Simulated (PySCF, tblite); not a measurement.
**C4H22N2Si4, a complex of two parts: infrared bands, interaction energy, NMR shifts and core binding energies**

What infrared bands, interaction energy, NMR shifts and core binding energies should one expect for 2 × `NCC([SiH3])[SiH3]`?

Computed with tblite 0.8.0 and PySCF 2.14.0; each step states its level. No surroundings beyond the atoms listed, unless a continuum is named. Atoms count from 0, parts from 1.

## 1. The system as given

32 atoms, charge 0, multiplicity 1; geometry: rigid parts in contact. Parts: 1 = atoms 0–15, `NCC([SiH3])[SiH3]`, charge 0; 2 = atoms 16–31, `NCC([SiH3])[SiH3]`, charge 0.

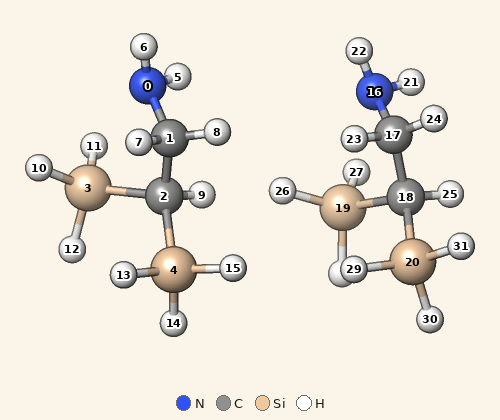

The starting geometry (nitrogen blue, carbon grey, silicon light orange, hydrogen white), atoms numbered.

## 2. Search for minima with GFN2-xTB

Job settings and geometry (Å):

```
{"job": {"kind": "dock", "xc": "GFN2-xTB", "basis": "xTB"}, "charge": 0, "multiplicity": 1, "parts": [{"atoms": "0-15", "charge": 0, "multiplicity": 1}, {"atoms": "16-31", "charge": 0, "multiplicity": 1}]}
N     -0.919717    -0.074517     1.846243
C      0.027229     0.672275     1.032702
C     -0.182611     0.264546    -0.418461
Si    -0.503857    -1.620093    -0.399633
Si     1.233986     0.852879    -1.532672
H     -1.865053     0.244251     1.662311
H     -0.737676     0.042933     2.837590
H      1.030049     0.378869     1.356620
H     -0.054917     1.765694     1.159636
H     -1.101897     0.743702    -0.772638
H      0.462381    -2.279766     0.473280
H     -1.876916    -1.937165    -0.008436
H     -0.319185    -2.115204    -1.772983
H      2.489308     0.214689    -1.131314
H      0.924408     0.538924    -2.927597
H      1.394468     2.307982    -1.404649
N     -3.534979     4.052667     0.664897
C     -2.421447     4.829583     0.142691
C     -2.544379     4.858249    -1.373955
Si    -3.119438     3.110442    -1.893470
Si    -0.960428     5.490094    -2.202342
H     -4.406043     4.553132     0.523871
H     -3.434773     3.873726     1.658699
H     -1.503705     4.307209     0.428232
H     -2.365832     5.849354     0.561495
H     -3.351566     5.552247    -1.632672
H     -2.340377     2.100152    -1.184146
H     -4.554054     2.921026    -1.681675
H     -2.872743     2.973408    -3.337663
H      0.151918     4.579502    -1.923570
H     -1.174347     5.608790    -3.644691
H     -0.616458     6.815614    -1.669285
```

With the program's defaults for keys left out, this is: GFN2-xTB search for minima from random contacts, gas phase.

Command:

```
$ OMP_NUM_THREADS=1 python cluster_run.py task.json out
```

The driver reads the jobs from task.json and runs them one after another.

Standard output:

```text
step      E/eV     max force
  0    -884.28025    0.128
  1    -884.28135    0.115
  2    -884.28310    0.079
  3    -884.28394    0.101
  4    -884.28515    0.083
  5    -884.28569    0.048
  6    -884.28621    0.064
  7    -884.28680    0.076
  8    -884.28748    0.064
  9    -884.28803    0.054
 10    -884.28849    0.051
 11    -884.28902    0.060
 12    -884.28975    0.086
 13    -884.29061    0.085
 14    -884.29136    0.051
 15    -884.29187    0.049
 16    -884.29229    0.043
 17    -884.29275    0.044
 18    -884.29321    0.041
 19    -884.29362    0.045
 20    -884.29400    0.037
 21    -884.29439    0.041
 22    -884.29482    0.038
 23    -884.29522    0.042
 24    -884.29557    0.044
 25    -884.29592    0.042
 26    -884.29632    0.043
 27    -884.29676    0.035
 28    -884.29718    0.040
 29    -884.29758    0.041
 30    -884.29797    0.048
 31    -884.29837    0.041
 32    -884.29874    0.041
 33    -884.29902    0.036
 34    -884.29923    0.028
 35    -884.29947    0.036
 36    -884.29978    0.041
 37    -884.30017    0.043
 38    -884.30055    0.041
 39    -884.30084    0.039
 40    -884.30105    0.038
 41    -884.30123    0.025
 42    -884.30142    0.023
 43    -884.30160    0.025
 44    -884.30177    0.033
 45    -884.30192    0.029
 46    -884.30206    0.022
 47    -884.30221    0.022
 48    -884.30237    0.031
 49    -884.30252    0.038
 50    -884.30264    0.030
 51    -884.30276    0.024
 52    -884.30293    0.031
 53    -884.30317    0.039
 54    -884.30348    0.041
 55    -884.30378    0.031
 56    -884.30403    0.026
 57    -884.30427    0.035
 58    -884.30456    0.041
 59    -884.30486    0.039
 60    -884.30511    0.035
 61    -884.30531    0.039
 62    -884.30552    0.035
 63    -884.30575    0.031
 64    -884.30595    0.026
 65    -884.30608    0.031
 66    -884.30620    0.034
 67    -884.30639    0.036
 68    -884.30669    0.045
 69    -884.30708    0.038
 70    -884.30743    0.041
 71    -884.30773    0.038
 72    -884.30809    0.045
 73    -884.30859    0.060
 74    -884.30923    0.061
 75    -884.30983    0.054
 76    -884.31030    0.049
 77    -884.31079    0.046
 78    -884.31148    0.058
 79    -884.31231    0.072
 80    -884.31294    0.079
 81    -884.31382    0.049
 82    -884.31441    0.034
 83    -884.31469    0.043
 84    -884.31513    0.050
 85    -884.31558    0.052
 86    -884.31602    0.035
 87    -884.31633    0.031
 88    -884.31655    0.034
 89    -884.31673    0.037
 90    -884.31691    0.034
 91    -884.31714    0.047
 92    -884.31749    0.053
 93    -884.31809    0.046
 94    -884.31858    0.034
 95    -884.31894    0.039
 96    -884.31921    0.052
 97    -884.31955    0.061
 98    -884.32002    0.065
 99    -884.32065    0.061
100    -884.32119    0.046
101    -884.32157    0.040
102    -884.32193    0.036
103    -884.32224    0.031
104    -884.32249    0.030
105    -884.32271    0.035
106    -884.32297    0.038
107    -884.32334    0.046
108    -884.32378    0.054
109    -884.32418    0.047
110    -884.32450    0.036
111    -884.32475    0.031
112    -884.32503    0.029
113    -884.32541    0.044
114    -884.32594    0.056
115    -884.32663    0.059
116    -884.32743    0.064
117    -884.32829    0.061
118    -884.32922    0.061
119    -884.33024    0.073
120    -884.33143    0.070
121    -884.33286    0.083
122    -884.33439    0.085
123    -884.33573    0.099
124    -884.33707    0.068
125    -884.33841    0.064
126    -884.33935    0.067
127    -884.34032    0.062
128    -884.34129    0.063
129    -884.34212    0.045
130    -884.34287    0.053
131    -884.34341    0.055
132    -884.34403    0.039
133    -884.34446    0.042
134    -884.34482    0.037
135    -884.34514    0.042
136    -884.34548    0.037
137    -884.34581    0.034
138    -884.34608    0.032
139    -884.34635    0.030
140    -884.34662    0.031
141    -884.34687    0.024
142    -884.34709    0.027
143    -884.34731    0.028
144    -884.34757    0.038
145    -884.34789    0.043
146    -884.34829    0.037
147    -884.34877    0.047
148    -884.34940    0.052
149    -884.35030    0.053
150    -884.35151    0.073
151    -884.35283    0.068
152    -884.35408    0.075
153    -884.35523    0.096
154    -884.35666    0.083
155    -884.35845    0.095
156    -884.36055    0.092
157    -884.36213    0.070
158    -884.36334    0.064
159    -884.36403    0.051
160    -884.36454    0.075
161    -884.36506    0.048
162    -884.36573    0.044
163    -884.36630    0.049
164    -884.36690    0.057
165    -884.36758    0.063
166    -884.36816    0.053
167    -884.36858    0.036
168    -884.36886    0.034
169    -884.36912    0.033
170    -884.36940    0.032
171    -884.36969    0.035
172    -884.36999    0.042
173    -884.37033    0.041
174    -884.37072    0.038
175    -884.37109    0.048
176    -884.37141    0.045
177    -884.37167    0.040
178    -884.37196    0.035
179    -884.37232    0.033
180    -884.37275    0.045
181    -884.37311    0.043
182    -884.37343    0.033
183    -884.37370    0.029
184    -884.37398    0.028
185    -884.37425    0.041
186    -884.37449    0.044
187    -884.37473    0.044
188    -884.37503    0.042
189    -884.37539    0.041
190    -884.37580    0.043
191    -884.37620    0.040
192    -884.37662    0.050
193    -884.37713    0.065
194    -884.37779    0.052
195    -884.37851    0.059
196    -884.37920    0.058
197    -884.37992    0.064
198    -884.38078    0.063
199    -884.38165    0.055
200    -884.38246    0.074
201    -884.38246    0.074
202    -884.38971    0.016
203    -884.39244    0.059
204    -884.39388    0.050
205    -884.39452    0.116
206    -884.39602    0.050
207    -884.39672    0.082
208    -884.39877    0.074
209    -884.40046    0.085
210    -884.40255    0.082
211    -884.40496    0.090
212    -884.40590    0.100
213    -884.40574    0.141
214    -884.40806    0.093
215    -884.40893    0.093
216    -884.40967    0.134
217    -884.40998    0.095
218    -884.41055    0.076
219    -884.41077    0.090
220    -884.41120    0.032
221    -884.41135    0.046
222    -884.41167    0.026
223    -884.41177    0.053
224    -884.41193    0.024
225    -884.41201    0.029
226    -884.41210    0.013

distinct minima (kcal/mol above the lowest): 0.00 0.37 0.66 1.53
binding energy -5.349 kcal/mol
```

It took 22 s on 1 thread of Arm Neoverse V1, shared host.

Along the way:

| step | energy from step 0 (eV) | largest force (eV/Å) |
| --- | --- | --- |
| 0 | 0.0000 | 0.1286 |
| 9 | -0.0078 | 0.0543 |
| 18 | -0.0130 | 0.0416 |
| 27 | -0.0165 | 0.0356 |
| 36 | -0.0195 | 0.0412 |
| 45 | -0.0217 | 0.0288 |
| 54 | -0.0232 | 0.0406 |
| 63 | -0.0255 | 0.0308 |
| 72 | -0.0278 | 0.0453 |
| 81 | -0.0336 | 0.0490 |
| 90 | -0.0367 | 0.0335 |
| 99 | -0.0404 | 0.0603 |
| 108 | -0.0435 | 0.0539 |
| 117 | -0.0480 | 0.0603 |
| 126 | -0.0591 | 0.0679 |
| 135 | -0.0649 | 0.0417 |
| 144 | -0.0673 | 0.0382 |
| 153 | -0.0750 | 0.0958 |
| 162 | -0.0855 | 0.0442 |
| 171 | -0.0894 | 0.0345 |
| 180 | -0.0925 | 0.0449 |
| 189 | -0.0951 | 0.0403 |
| 198 | -0.1005 | 0.0624 |
| 207 | -0.1165 | 0.0820 |
| 216 | -0.1294 | 0.1340 |
| 225 | -0.1318 | 0.0282 |
| 226 | -0.1318 | 0.0127 |

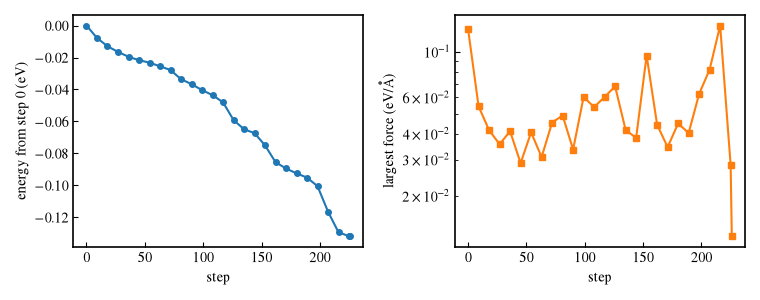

Energy and force, step by step.

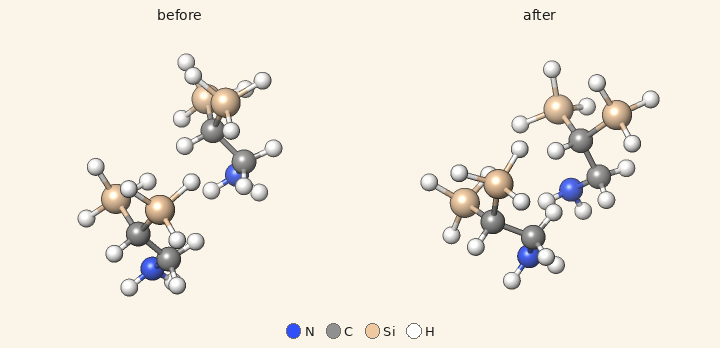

The geometry before (left) and after (right).

Distances of close pairs at the start and the end, largest changes first:

| bond | before (Å) | after (Å) | change (Å) |
| --- | --- | --- | --- |
| C18–Si20 | 1.896 | 1.900 | +0.004 |
| C2–Si4 | 1.896 | 1.893 | -0.003 |
| Si19–H28 | 1.472 | 1.469 | -0.002 |
| Si19–H27 | 1.462 | 1.465 | +0.002 |
| C2–Si3 | 1.912 | 1.910 | -0.002 |
| N16–C17 | 1.455 | 1.457 | +0.002 |
| N0–H5 | 1.014 | 1.016 | +0.002 |
| N0–C1 | 1.455 | 1.453 | -0.002 |

Contacts between the parts in the structure taken on (a selection, picked against the atoms' radii; other short pairs can be missing):

| atoms | distance (Å) | kind (by distance and angle) | angle (°) |
| --- | --- | --- | --- |
| H5···N16 | 2.58 | inside the van der Waals sum | – |

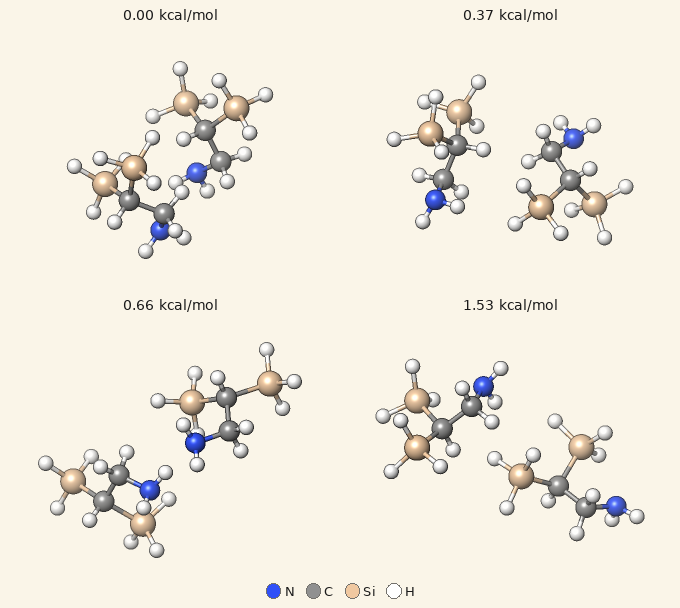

The minima found from 4 starts, with xTB energies counted from the lowest.

## 3. Infrared spectrum: GFN2-xTB

Job settings and geometry (Å):

```
{"job": {"kind": "ir", "xc": "GFN2-xTB", "basis": "xTB"}, "charge": 0, "multiplicity": 1, "parts": [{"atoms": "0-15", "charge": 0, "multiplicity": 1}, {"atoms": "16-31", "charge": 0, "multiplicity": 1}]}
N     -1.607893     0.633965     1.425453
C     -0.252296     1.111942     1.212636
C      0.100853     0.847693    -0.243396
Si    -0.580915    -0.894100    -0.629998
Si     1.934310     1.150551    -0.605761
H     -2.265893     1.231721     0.932910
H     -1.857134     0.639907     2.409120
H      0.409082     0.529567     1.862427
H     -0.113965     2.175770     1.476677
H     -0.471378     1.550315    -0.859391
H     -0.229793    -1.806136     0.456420
H     -2.020602    -0.897543    -0.878250
H      0.080993    -1.362124    -1.859914
H      2.767504     0.215762     0.154568
H      2.189816     1.007664    -2.039069
H      2.298429     2.516941    -0.202503
N     -2.887156     3.732715     0.838749
C     -1.958013     4.303589    -0.126903
C     -2.612399     4.327397    -1.501374
Si    -3.688818     2.761287    -1.696324
Si    -1.309999     4.560320    -2.865004
H     -3.693930     4.340415     0.940322
H     -2.452114     3.648063     1.752959
H     -1.078309     3.654114    -0.147627
H     -1.608897     5.311767     0.156305
H     -3.294708     5.184225    -1.537250
H     -2.918631     1.561934    -1.383288
H     -4.897364     2.828311    -0.871797
H     -4.118476     2.706432    -3.100104
H     -0.403077     3.410502    -2.894367
H     -1.983227     4.722324    -4.153953
H     -0.524724     5.769697    -2.586475
```

With the program's defaults for keys left out, this is: GFN2-xTB harmonic vibrations, gas phase.

Standard output:

```text
mode    cm-1     km/mol
  1      17.3      0.18
  2      23.0      0.29
  3      34.4      0.04
  4      52.0      0.02
  5      64.2      1.65
  6      69.4      0.41
  7      97.9     19.31
  8     109.3      0.37
  9     112.5      0.98
 10     120.2      0.06
 11     140.1      1.35
 12     152.9      0.34
 13     180.5      0.11
 14     181.5      0.15
 15     194.3      5.48
 16     206.2      3.15
 17     274.1      1.36
 18     295.7      3.00
 19     345.2      6.40
 20     366.1     31.94
 21     400.1     15.85
 22     409.8     86.81
 23     505.9     26.16
 24     507.4     20.24
 25     525.4     25.82
 26     528.5     16.23
 27     530.0     31.61
 28     535.1     41.39
 29     577.1    124.08
 30     579.8     65.29
 31     661.1    137.28
 32     665.4     28.68
 33     763.0     32.60
 34     769.5     68.32
 35     772.5     73.83
 36     774.7    360.43
 37     784.0     90.35
 38     790.6    832.99
 39     796.1    163.85
 40     801.2    191.44
 41     804.1    572.92
 42     810.8     93.70
 43     823.4     95.63
 44     828.4    390.85
 45     860.7     72.31
 46     873.2     61.18
 47     907.0     88.30
 48     919.0     34.32
 49     998.5     48.04
 50    1001.6     23.41
 51    1021.1    125.74
 52    1025.4      0.79
 53    1094.2      6.36
 54    1099.6      8.02
 55    1122.6    103.38
 56    1132.0     94.67
 57    1141.5     42.58
 58    1149.7     33.75
 59    1260.8      9.98
 60    1264.8     14.59
 61    1283.0      3.94
 62    1289.1      6.48
 63    1360.2     19.22
 64    1367.1     19.23
 65    1506.7      1.76
 66    1510.2      2.38
 67    1560.0      5.10
 68    1562.3     63.08
 69    2176.0    255.53
 70    2203.0    313.17
 71    2211.0    263.99
 72    2222.6    461.68
 73    2247.1    165.00
 74    2248.5    274.69
 75    2252.4    268.72
 76    2266.5    259.53
 77    2267.2    330.51
 78    2274.3    265.72
 79    2274.6    699.67
 80    2301.1    327.17
 81    2796.1    131.18
 82    2814.9    111.02
 83    2904.9     93.42
 84    2908.7     36.34
 85    2943.8     68.20
 86    2962.4     44.64
 87    3368.7     17.71
 88    3370.4      4.51
 89    3400.9      8.61
 90    3401.6     10.48
```

Run time: 4 s. Hardware: 1 thread of Arm Neoverse V1, shared host; peak memory 0.19 GiB.

The strongest bands and the atoms that carry them:

| cm⁻¹ | km/mol | atoms |
| --- | --- | --- |
| 775 | 360.4 | H14 24 %, H13 18 % |
| 791 | 833.0 | H14 18 %, H10 14 %, H12 14 %, H15 14 % |
| 804 | 572.9 | H12 16 %, H15 14 %, H31 13 %, H29 13 % |
| 828 | 390.9 | H27 24 %, H28 20 %, H11 15 %, H12 14 % |
| 2223 | 461.7 | H31 82 %, H28 12 % |
| 2275 | 699.7 | H10 63 %, H11 18 % |

Strongest bands of the parts alone (cm⁻¹, km/mol): part 1: 789 (458), 2211 (414), 2286 (440); part 2: 789 (458), 2211 (414), 2286 (440).

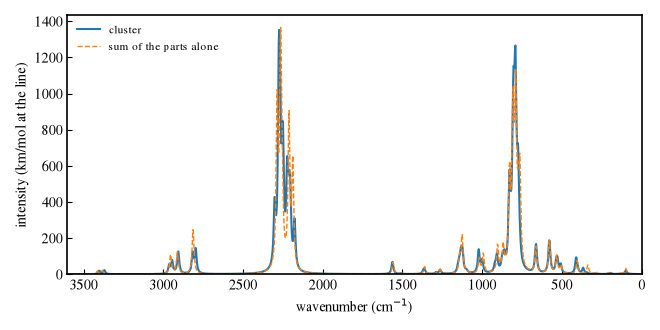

Infrared spectrum, unscaled, lines 14 cm⁻¹ wide, with the parts alone dashed.

On forming the cluster at 298.15 K and 1 atm (harmonic, kcal/mol): zero-point energy +0.54, all enthalpy terms beyond the electronic energy +1.29, −TΔS +11.33.

(Part 1 of 4 ends here.)
